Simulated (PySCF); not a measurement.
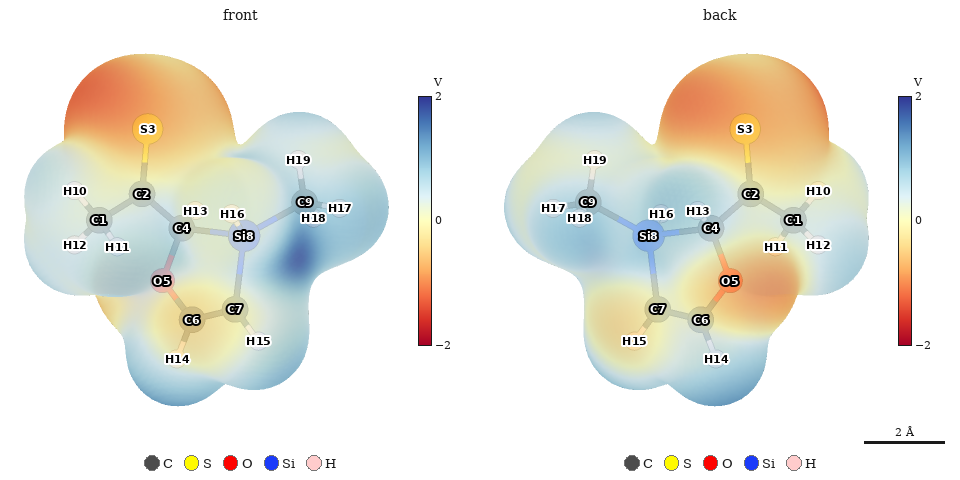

*C6H10OSSi. The molecular electrostatic potential painted on the density surface at 0.002 e/bohr³, seen from the front and from behind; the colour scale runs from red (negative) to blue (positive).*

Geometry: GFN2-xTB.

Level of theory: PySCF, PBE0/pcSseg-1, SCF density, gas phase, non-relativistic.

Input file:

```
{"job": {"kind": "nmr", "xc": "PBE0", "basis": "pcSseg-1"}, "charge": 0, "multiplicity": 1}
C      2.620583    -0.282353    -0.082343
C      1.397398    -1.087110    -0.349871
S      1.345411    -2.695922    -0.072163
C      0.195733    -0.372846    -0.782865
O      0.481075     0.858890    -1.439333
C     -0.109964     1.923883    -0.883229
C     -0.869335     1.821301     0.213302
Si    -0.909252     0.047351     0.793803
C     -2.533717    -0.923141     0.725920
H      3.413242    -0.910383     0.314968
H      2.390548     0.514838     0.626469
H      2.957061     0.190642    -1.005910
H     -0.393831    -0.992607    -1.463121
H      0.104958     2.833755    -1.427320
H     -1.338144     2.684577     0.645220
H     -0.157119    -0.227604     2.024482
H     -3.173304    -0.652224     1.559515
H     -3.084054    -0.729914    -0.191309
H     -2.347094    -1.991882     0.786324
```

Launched as:

```sh
OMP_NUM_THREADS=1 python probes_run.py task.json out
```

Where is the surface potential most negative and most positive?

The most negative region (about −1.2 V) lies over S3, the most positive (about +1.6 V) over Si8.

Time and hardware: the PBE0/pcSseg-1 NMR shielding run behind this (19 atoms in its input) took 3 min on one thread of AMD EPYC, with a peak memory of 0.97 GiB. The host was shared with other jobs.
